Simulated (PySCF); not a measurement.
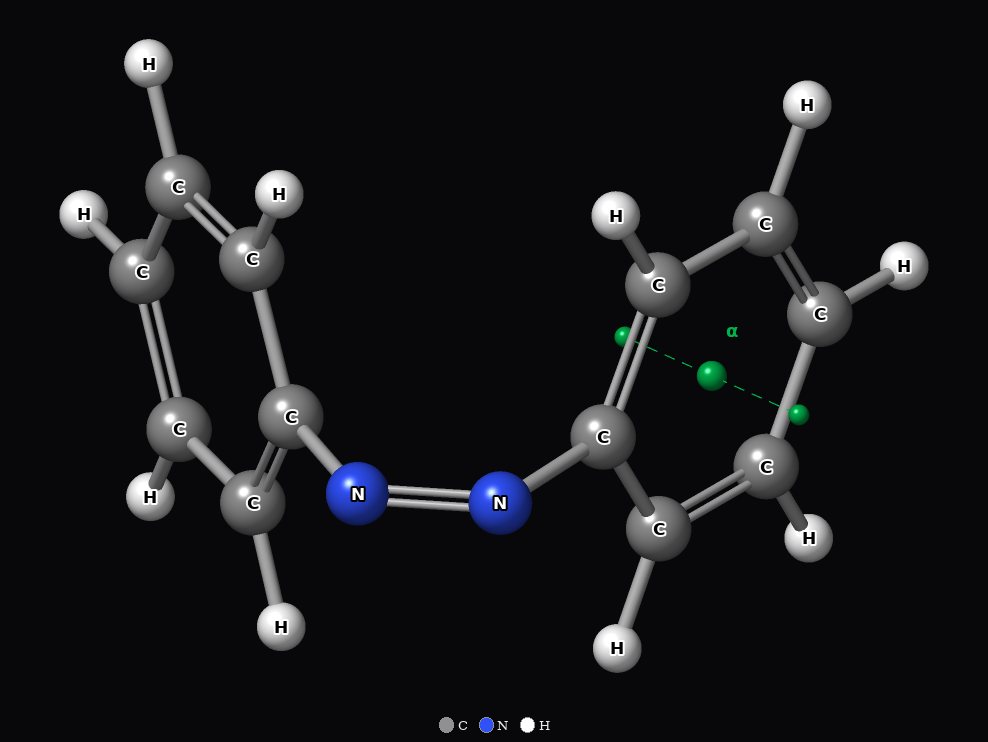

The small points mark where nucleus-independent chemical shifts (NICS) were computed: at the centre of each lettered ring and 1 Å above and below it. The geometry was computed by an optimisation with PBE0-D3(BJ)/def2-SVP. No frequency run is at hand to confirm it as a minimum. Level of theory: GIAO PBE0/pcSseg-1 NMR shielding, non-relativistic, IEF-PCM chloroform (PySCF 2.14.0).

Give NICS(0), NICS(1) and the out-of-plane component NICS(1)zz for each ring (means of the two sides).

```csv
ring,members,NICS(0),NICS(1),NICS(1)zz
α,C6,−9.4,−11.4,−29.6
```

Values in ppm.

What do the values say about the ring currents?

Answer. Ring α: diatropic, as in an aromatic ring. NICS is one index among several.

Timing: the PBE0/pcSseg-1 NMR shielding run behind this (24 atoms in its input) took 12 s on 2 threads of Arm Neoverse V2, with a peak memory of 1 GiB. The host was shared, so the time is rough.
